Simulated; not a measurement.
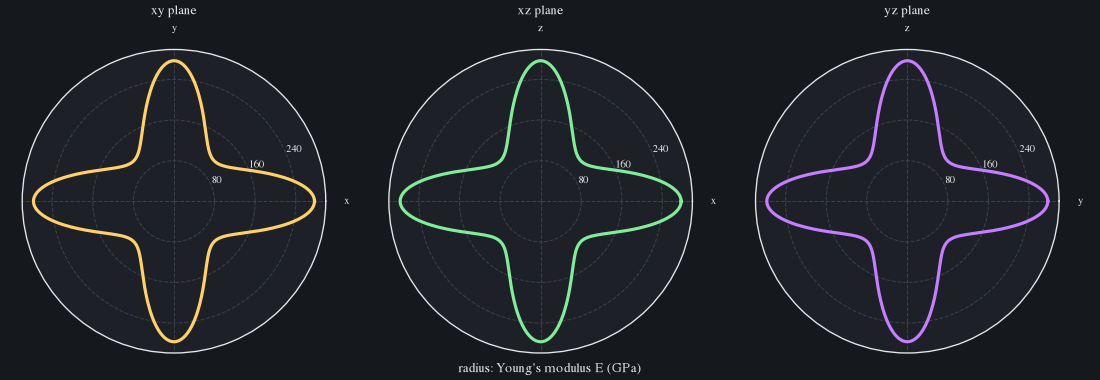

The picture above shows the Young's modulus as a function of direction in the xy, xz and yz planes for BeSnO₃, space group Pm-3m (No. 221) (cell built by us, not taken from a database).

Structure:
```xyz
5
Lattice="3.9596 0.0000 0.0000 0.0000 3.9596 0.0000 0.0000 0.0000 3.9596" Properties=species:S:1:pos:R:3 pbc="T T T"
Be    0.0000    0.0000    0.0000
Sn    1.9798    1.9798    1.9798
O     1.9798    1.9798    0.0000
O     0.0000    1.9798    1.9798
O     1.9798    0.0000    1.9798
```

Computed with an electronic-structure code: elastic stress-strain coefficients at zero temperature from small strains of the given cell, Voigt order xx yy zz yz xz xy, Cartesian axes of the cell vectors; plane waves with PAW datasets, Γ-centred k mesh. Level: PBEsol, no spin polarisation.

| setting | value |
| --- | --- |
| wave cutoff | 420 eV |
| k mesh | 10×10×10 |
| occupations | Fermi–Dirac |
| smearing width | 0.15 eV |
| ions | relaxed |
| strain amplitude | 0.005 |

Between which limits does E lie over all directions?

Over all directions E runs from 94 to 277 GPa, a ratio of 3.0, a strong anisotropy.

What is E along the Cartesian axes and along their diagonal?

E is 277 GPa along x, y and z alike, and 94 GPa along the body diagonal x + y + z.

Keep in mind: cell is a saddle point at the zone centre; metal sensitive to the k mesh.

Cost: the PBEsol elastic-constant run behind this (5 atoms in its input) needed 66 s of wall time on one thread (processor not recorded). The program was a development build.
